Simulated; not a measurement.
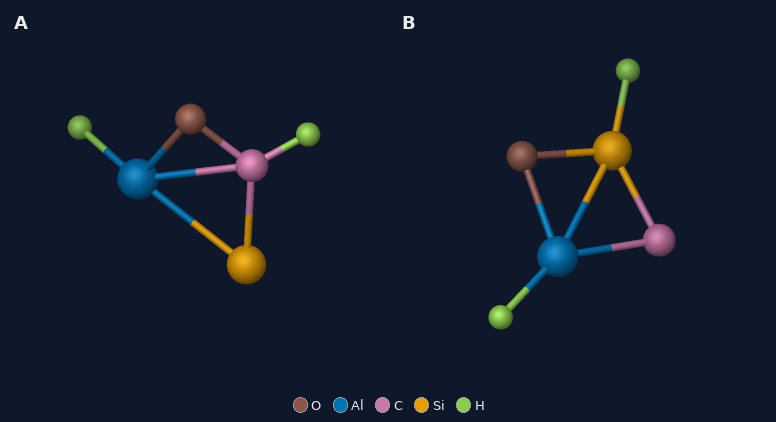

2 stationary structures of one formula. Charge −1, singlet. Geometries: PBE0-D4/def2-TZVPD. Electronic energies: ωB97M-V/def2-TZVPPD, without zero-point energy. No frequency run is at hand to confirm each as a minimum.

> Rank them by energy, lowest first.

A is lowest (C1); B lies 0.117 eV above it (Cs).

Of two timed runs behind this (wB97M-V/def2-TZVPPD; inputs of 6 atoms), the shorter took 14 s of wall time and the longer 15 s, on 2 threads of Arm Neoverse V2. The hosts were shared, so the times are rough. The program was a development build.
